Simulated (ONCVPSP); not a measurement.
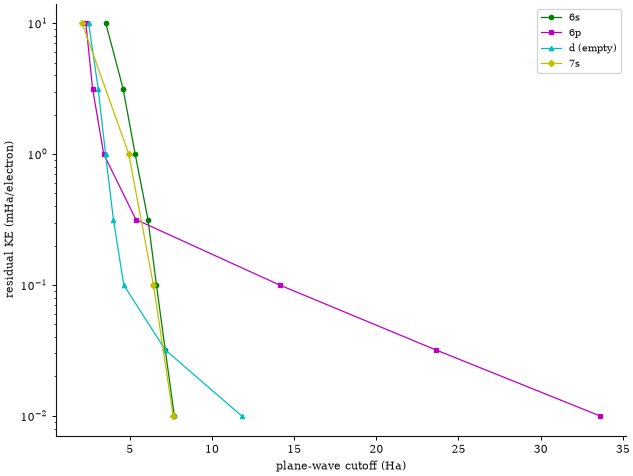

Residual kinetic energy of the pseudo-waves (the first of each channel, and further valence shells) beyond the plane-wave cutoff, as the generator prints it.

ONCVPSP 4.0.1 input (lines: element, Z, core and valence counts, functional; n l f; lmax; l rc ep ncon nbas qcut; lloc lpopt rc5 dvloc0; l nproj debl; icmod fcfact rcfact), PBE, non-relativistic:

```
  Ra 88.00   13    3        4      upf
    1    0    2.00
    2    0    2.00
    2    1    6.00
    3    0    2.00
    3    1    6.00
    3    2   10.00
    4    0    2.00
    4    1    6.00
    4    2   10.00
    4    3   14.00
    5    0    2.00
    5    1    6.00
    5    2   10.00
    6    0    2.00
    6    1    6.00
    7    0    1.00
    2
    0    3.35    0.00    3    7    4.40
    1    2.62    0.00    3    7    3.40
    2    3.05    0.05    4    8    2.80
    4    5    2.00    4.00
    0    2    3.80
    1    1    0.90
    2    2    2.90
    0    0.00    0.00
```

Q: Read the cutoffs for an error of 1 mHa per electron.

A: 6s: 5.3 Ha; 7s: 4.9 Ha; d (empty): 3.5 Ha; 6p: 3.4 Ha.

Q: Which cutoffs does the potential need for its occupied states?

A: 5.3 Ha for 1 mHa and 14 Ha for 0.1 mHa per electron. The first is set by 6s.

The ONCVPSP run behind this took 4.2 s (wall time) on one thread (processor not recorded).
